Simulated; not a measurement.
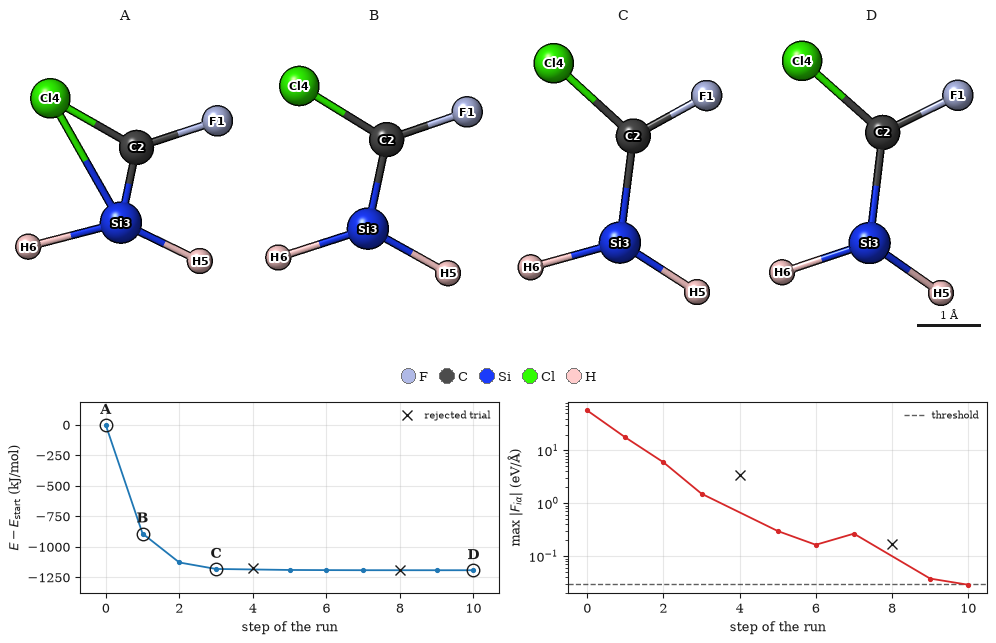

Frames of a relaxation of CH2ClFSi, marked on the history of the run. A ball-and-stick model, seen face on.



The calculation used RKS PBE-D4/def2-SVP. Set-up: force threshold 0.03 eV/Å; at most 250 steps.

**Describe the path.**

After 8 accepted moves (10 points after the start) the energy has fallen by 1190.6 kJ/mol. The largest force component goes from 57 to 0.029 eV/Å. The line search rejected the trial steps at points 4, 8 of the run, counted from 0. The largest move after the best rigid fit is that of Cl4, 0.60 Å. By element the largest moves are Cl 0.60 Å, H 0.54 Å, F 0.42 Å, Si 0.39 Å, C 0.24 Å. Near-neighbour distances that change, for instance: Si3–Cl4 2.299 → 3.096 Å, C2–Si3 1.227 → 1.776 Å, F1–Si3 2.232 → 2.744 Å, C2–Cl4 1.594 → 1.736 Å. Among the angles between lasting bonds that change: H5–Si3–H6 139.6° → 118.2°, F1–C2–Cl4 132.1° → 112.1°, Si3–C2–Cl4 108.4° → 123.7°. From step 0 to 1: Cl and H atoms move most (0.20 Å), energy −889.8 kJ/mol. From step 1 to 3: Cl4 moves most (0.38 Å), energy −290.3 kJ/mol. From step 3 to 10: Si3 moves most (0.26 Å), energy −10.4 kJ/mol.

```
step  E − E(0), kJ/mol  largest force component, eV/Å      note
   0              0.00                        56.9960          
   1           -889.84                        17.6518          
   2          -1126.97                         5.9681          
   3          -1180.18                         1.5161          
   4          -1173.45                         3.4161  rejected
   5          -1188.42                         0.2983          
   6          -1189.61                         0.1638          
   7          -1190.34                         0.2660          
   8          -1190.22                         0.1699  rejected
   9          -1190.56                         0.0376          
  10          -1190.58                         0.0287
```

The run behind this (6 atoms in its input) took 18 s of wall time on 2 threads of Arm Neoverse V1. Command: `dft run in.yaml --threads 2 --pin off --events-out ev --progress --plain --max-ram 4352MiB`. The host was shared with other jobs. The program was a development build.
